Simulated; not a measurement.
**CH4FGeSi (SMILES F[SiH2][CH2][Ge]) (doublet): density, localisation and related maps**

Input

```
crystal:
  periodic: [false, false, false]
  atoms:
    - symbol: C
      position_ang: [1.108497, 0.812325, 0.377016]
    - symbol: F
      position_ang: [-1.293164, -0.423601, -0.131601]
    - symbol: Ge
      position_ang: [-0.532798, 2.040438, 0.542555]
    - symbol: Si
      position_ang: [0.328771, -0.806811, -0.089529]
    - symbol: H
      position_ang: [0.675027, -1.301874, -1.447431]
    - symbol: H
      position_ang: [0.475131, -1.887667, 0.920015]
    - symbol: H
      position_ang: [1.794993, 1.174896, -0.405844]
    - symbol: H
      position_ang: [1.648025, 0.743744, 1.336088]
basis:
  gaussian:
    orbitals: def2-TZVPD
magnetization:
  spin_polarized: true
  initial_magnetization: 1
hamiltonian:
  xc: {name: PBE0}
output: {forces: true, orbitals: {seedname: orbitals}}
```

Command:

```sh
dft run input.yaml --threads 2 --pin off --max-ram 4350MiB --events-out events.jsonl --progress --plain --runs-dir runs
```

Geometry: B3LYP-D3(BJ)/def2-SVP.

Method: isolated molecule in a Gaussian basis; Kohn-Sham density functional theory, functional PBE0.

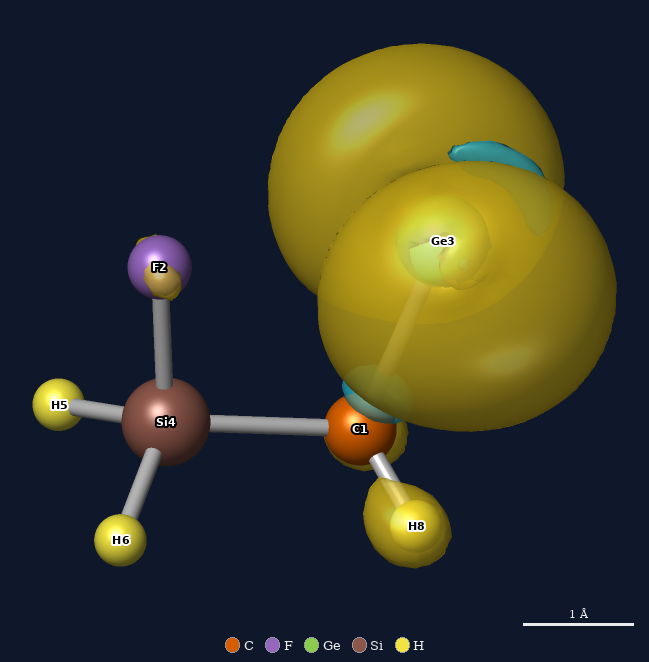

Figure 1. Isosurfaces of the spin density (α minus β) at +0.015 (yellow) and −0.015 e/Å³ (cyan), seen at a tilt.

Question: Which atoms carry the spin?

Answer: The unpaired spin (1 electron) lies mostly on Ge3 (about 0.9), in electrons by Hirshfeld's partition.

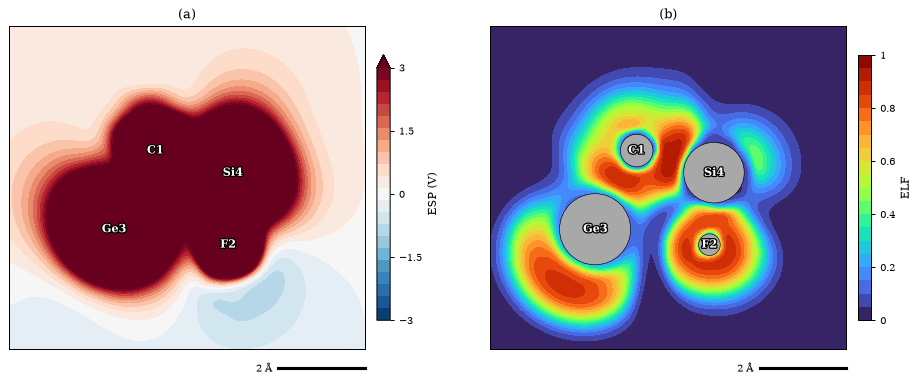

Figure 2. (a) electrostatic potential; (b) electron localisation function on the plane of atoms C1, Si4 and F2. Grey discs cover the atomic cores in the ELF map.

Question: What does the map show?

Answer:
- The section cuts through C, F, Ge and Si sites.
- Si–F (1.67 Å): the ELF peaks at about 0.85 in the valence shell of F, 0.6 Å from its nucleus, and is about 0.45 at the midpoint.
- C–Si (1.86 Å): the ELF peaks at about 0.95 between the atoms: localised, covalent bonding.
- C–Ge (2.06 Å): the ELF peaks at about 0.90 in the valence shell of C, 0.7 Å from its nucleus, and is about 0.65 at the midpoint.
- The ELF also peaks beside Ge3 and F2, away from the bonds: non-bonding electrons, paired or unpaired.
- In this plane, outside the dense part of the molecule, the potential is most negative (−0.9 V) near F2.

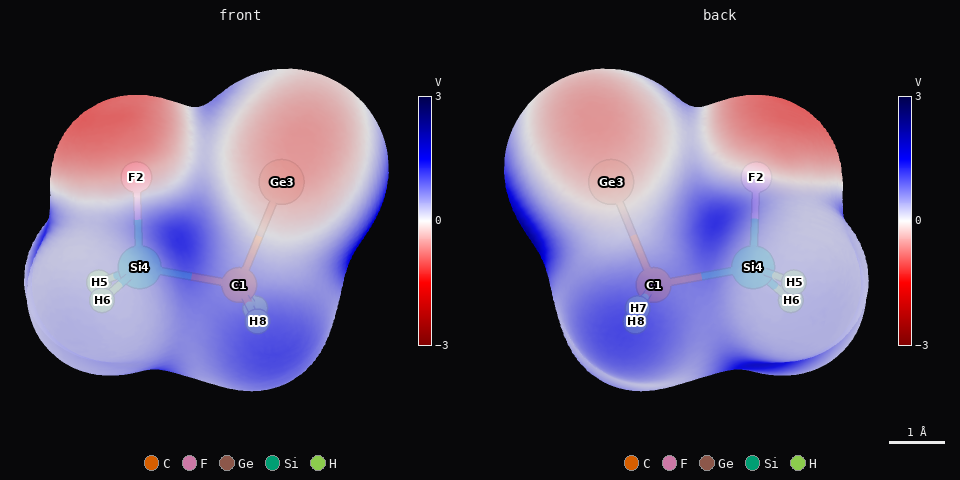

Figure 3. The molecular electrostatic potential painted on the density surface at 0.002 e/bohr³, seen from the front and from behind; red is negative and blue positive.

Question: Where is the surface potential most negative and most positive?

Answer: The most negative region (about −0.9 V, or −21 kcal/mol for a unit charge) lies over F2, the most positive (about +2.2 V, or +51 kcal/mol for a unit charge) over Ge3.

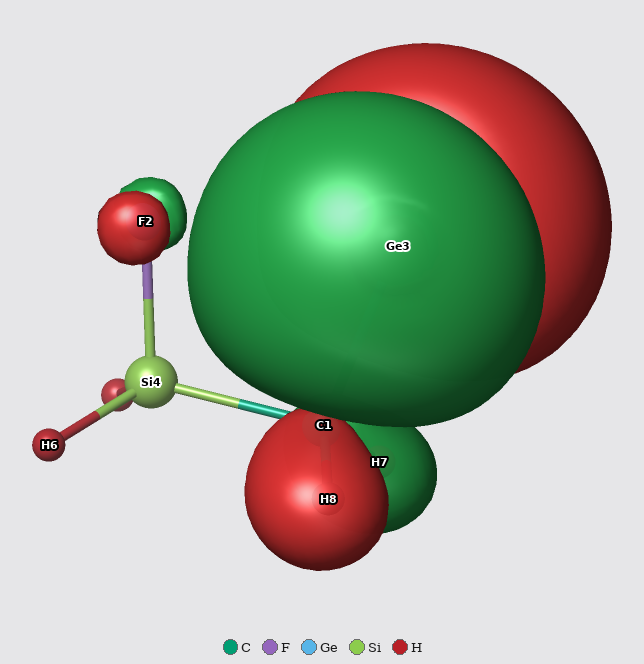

Figure 4. One frontier orbital at ±0.06 Å⁻³ᐟ² (green and red are the two phases), seen at a tilt.

Question: Which orbital is it: HOMO (α) or LUMO (α)?

Answer: The HOMO (α), at −4.90 eV. By Hirshfeld shares it lies mainly on Ge3 (about 90 %).

Time and hardware: the run behind this (8 atoms in its input) took 21 s of wall time on 2 threads of Intel Xeon Platinum 8259CL (Skylake/Cascade Lake). The host was shared with other jobs. The program was a development build.
